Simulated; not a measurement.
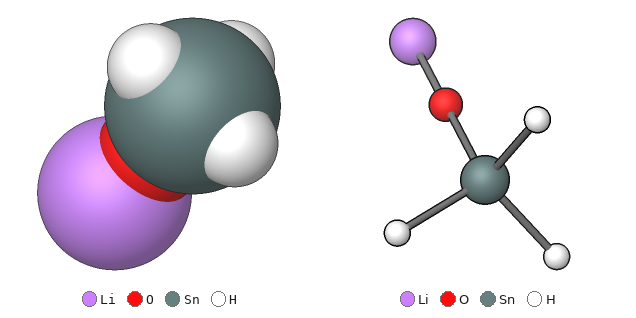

The same structure drawn twice, from different directions.

Computed geometry: PBE0-D4/def2-TZVP optimisation. No frequency run is at hand to confirm it as a minimum.

Q: What is the molecular formula?

A: H₃LiOSn, 6 atoms: 3 hydrogen, 1 lithium, 1 oxygen and 1 tin.

Q: How many bonds of each kind are drawn?

A: 3 Sn–H, 1 Li–O, 1 O–Sn.

Q: Which point group does it belong to?

A: C3v.

Q: Give a SMILES string for it.

A: [Li][O][SnH3]

The PBE0-D4/def2-TZVP relaxation behind this (6 atoms in its input) took 10 s of wall time on 2 threads of AMD EPYC 7B13. The host was shared, so the time is rough. The program was a development build.
